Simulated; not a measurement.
The calculation's input:

```
crystal:
  periodic: [false, false, false]
  atoms:
    - {symbol: Si, position_ang: [-0.634768, 0.011322, 0.503700]}
    - {symbol: O, position_ang: [0.918844, -0.246489, -0.523853]}
    - {symbol: O, position_ang: [-1.638230, -0.798969, -0.288960]}
    - {symbol: H, position_ang: [0.560009, -0.723869, -1.290921]}
    - {symbol: F, position_ang: [-0.547516, 1.597543, 0.504750]}
    - {symbol: F, position_ang: [-0.046272, -0.385464, 1.913429]}
    - {symbol: H, position_ang: [1.387932, 0.545924, -0.818045]}
basis:
  gaussian: {orbitals: def2-TZVPP}
hamiltonian: {xc: pbe0, dispersion: d4}
output: {orbitals: {seedname: orbitals}}
```

Command:

```sh
dft run in.yaml --threads 4 --pin off --events-out ev --progress --plain --max-ram 9574MiB
```

The product side of a reaction path; geometry: PBE0-D4/def2-TZVP.

Computed with RKS PBE0-D4/def2-TZVPP.

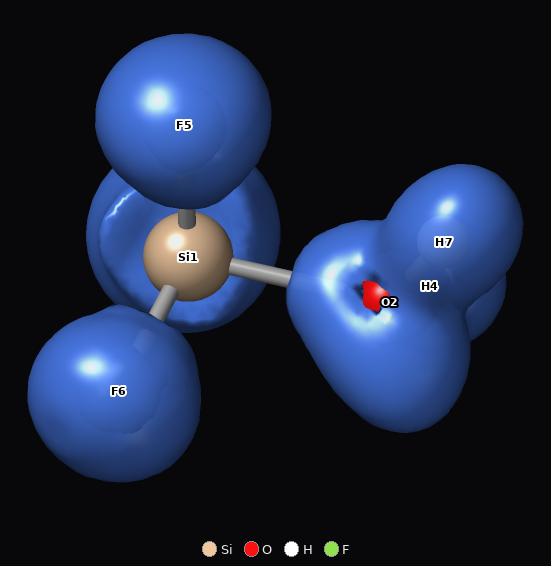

F₂H₂O₂Si. Isosurface of the electron localisation function at 0.75 (blue), seen from one side. Only the valence region is drawn (cores and ρ < 0.01 e/Å³ removed).

### Identify the bonds, lone pairs and shells in this picture.

The surface consists of two regions wrapped around F (its lone pairs, merged into a ring or cap), one region wrapped around O (its lone pairs, merged into a ring or cap) and one joined region spread over several atoms (H, O), in which their bonds and any lone pairs are merged.

Values along some short contacts:
Si–O (1.51 Å): the ELF peaks at about 0.80 between the atoms: a short, strongly polar bond. Si–F (1.58 Å): the ELF peaks at about 0.85 in the valence shell of F, 0.6 Å from its nucleus, and is about 0.45 at the midpoint.

Timing: a run of the PBE0-D4/def2-TZVPP calculation behind this (7 atoms in its input) took 1.4 s (wall time) on 4 threads of Arm Neoverse V2. The host was shared, and the program was a development build.
